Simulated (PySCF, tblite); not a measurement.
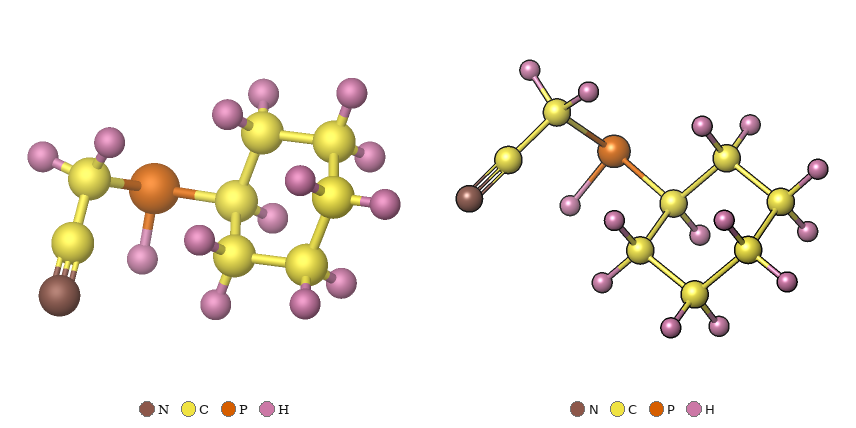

Both panels show the same species.

The computed structure is the end point of a GFN2-xTB optimisation. A GFN2-xTB frequency run at this geometry shows a minimum.

Identify the structure.

Formula C₈H₁₄NP. SMILES: `N#CCPC1CCCCC1`. Independent rings (smallest set): 1 of 6 members. Among its groups: nitrile. This geometry has C1 symmetry. Coordination: 1 C linear; 7 C tetrahedral; 1 P trigonal pyramidal.

The parts below concern this one geometry. Atoms keep their numbers from picture to picture.

Geometry

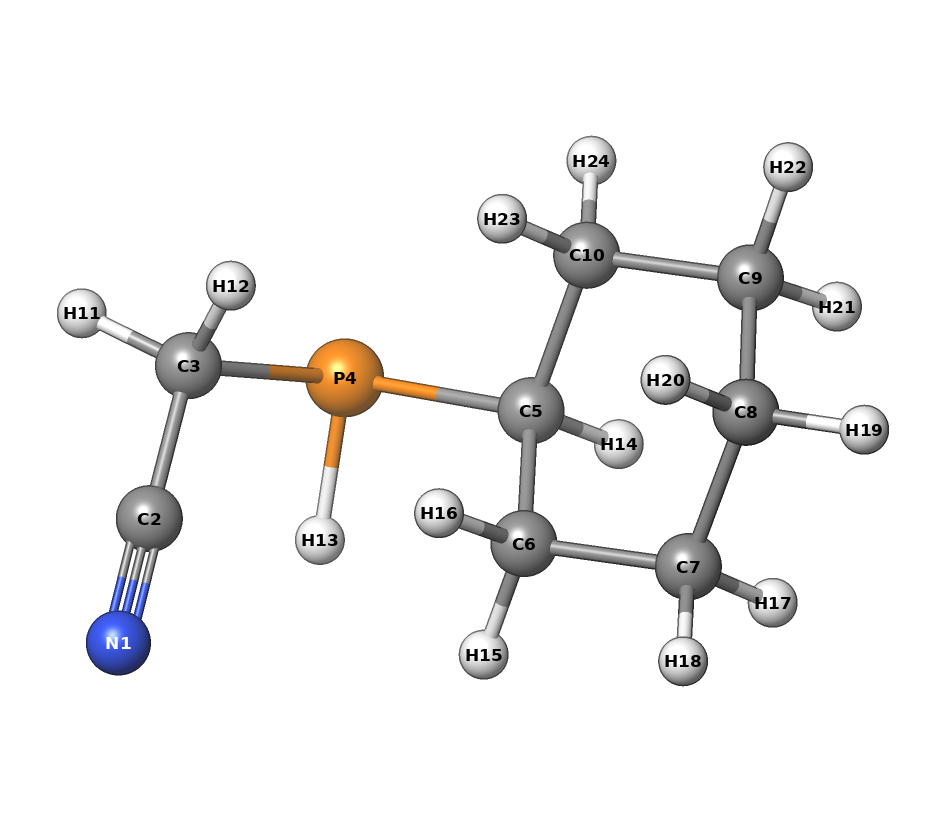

A GFN2-xTB frequency run at this geometry shows a minimum.

Give the bond lengths. Leave out bonds to hydrogen.

```csv
bond,length (Å),order
N1–C2,1.145,triple
C2–C3,1.430,single
C3–P4,1.888,single
P4–C5,1.871,single
C5–C6,1.526,single
C5–C10,1.529,single
C6–C7,1.527,single
C7–C8,1.526,single
C8–C9,1.526,single
C9–C10,1.526,single
```

Electronic properties

A GFN2-xTB frequency run at this geometry shows a minimum. Method: PBE0/pcSseg-1, gas phase (PySCF 2.14.0).

Question: Estimate the LUMO energy (Kohn–Sham orbital).

Answer: 0.24 eV.

Question: Give the HOMO energy (Kohn–Sham orbital) at this level.

Answer: −7.23 eV.

Question: What is the dipole moment?

Answer: 3.36 D.

NMR shielding

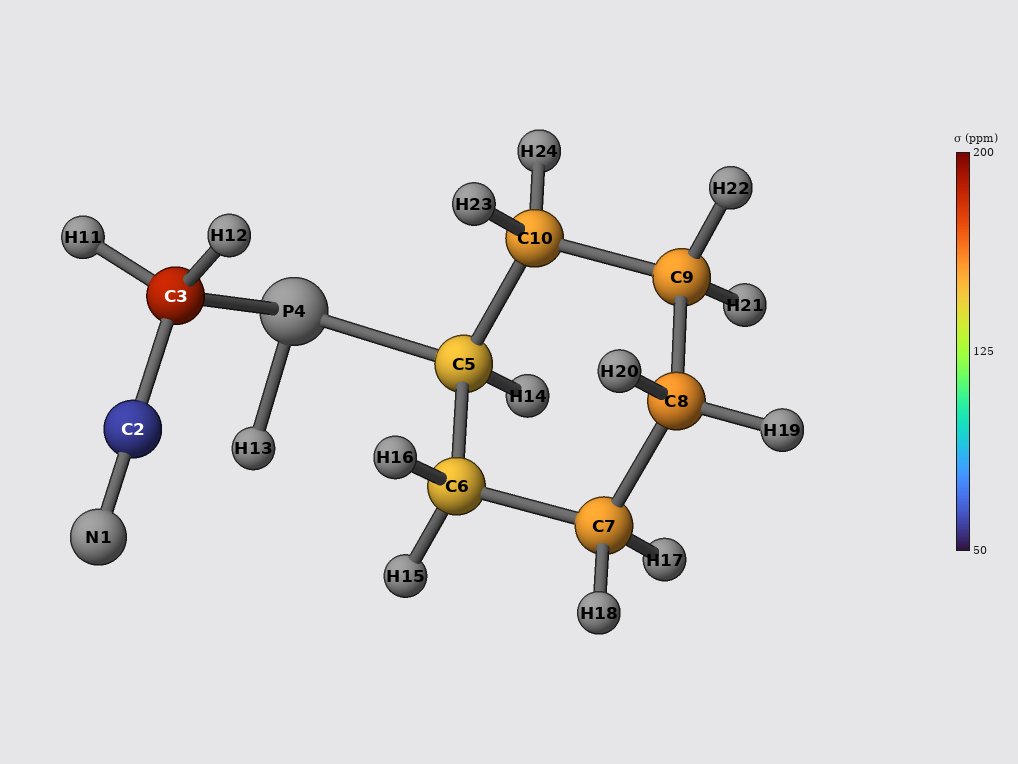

Atoms are coloured by their isotropic NMR shieldings (C only, the others grey). A GFN2-xTB frequency run at this geometry shows a minimum. Properties computed with GIAO PBE0/pcSseg-1 NMR shielding, non-relativistic, gas phase (PySCF 2.14.0).

Question: Which C atom is the most shielded (lowest chemical shift)?

Answer: C3 (184.0 ppm).

Question: Which C atom is the least shielded (highest chemical shift)?

Answer: C2 (60.7 ppm).

Question: How wide is the range of C shifts?

Answer: 123.3 ppm.

Give the isotropic NMR shieldings of the C atoms atom by atom.

```csv
atom,σ (ppm)
C2,60.7
C3,184.0
C5,147.4
C6,147.3
C7,154.7
C8,157.0
C9,155.0
C10,154.1
```

Ring current

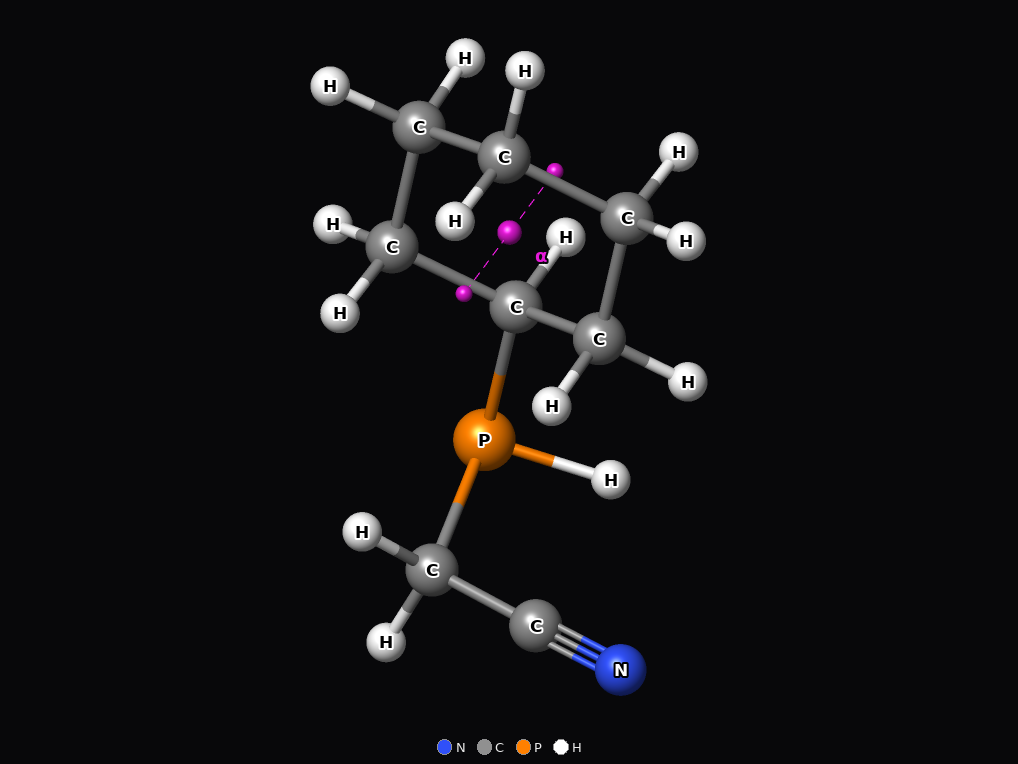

The small points mark where nucleus-independent chemical shifts (NICS) were computed: at the centre of each lettered ring and 1 Å above and below it. A GFN2-xTB frequency run at this geometry shows a minimum. Level of theory: GIAO PBE0/pcSseg-1 NMR shielding, non-relativistic, gas phase (PySCF 2.14.0).

Give NICS(0), NICS(1) and the out-of-plane component NICS(1)zz for each ring (means of the two sides).

```tsv
ring	members	NICS(0)	NICS(1)	NICS(1)zz
α	C6	−2.4	−2.4	3.2
```

Values in ppm.

Question: What do the values say about the ring currents?

Answer: Ring α: weak, as in a non-aromatic ring. NICS is one index among several.

Quadrupole coupling

A GFN2-xTB frequency run at this geometry shows a minimum. Electric field gradients from the ground-state density, PBE0/pcSseg-1 (PySCF 2.14.0), non-relativistic apart from any core potentials.

Give the largest field-gradient component, the quadrupole coupling constant and the asymmetry for 14N at N1 (Q = 20.44 mb).

| atom | V_zz (a.u.) | e²qQ/h (MHz) | η |
| --- | --- | --- | --- |
| N1 | −0.933 | −4.48 | 0.09 |

The geometry is semi-empirical. Around P such bond lengths and angles can be off by a tenth of an ångström or more and by several degrees, and values that hang on the shape move with them.

Wall time with 24 atoms in the input: PBE0/pcSseg-1 NMR shielding in PySCF, 45 s, on one thread of Intel Xeon 6975P-C. Time covers all that its run computed. The hosts were shared with other jobs.
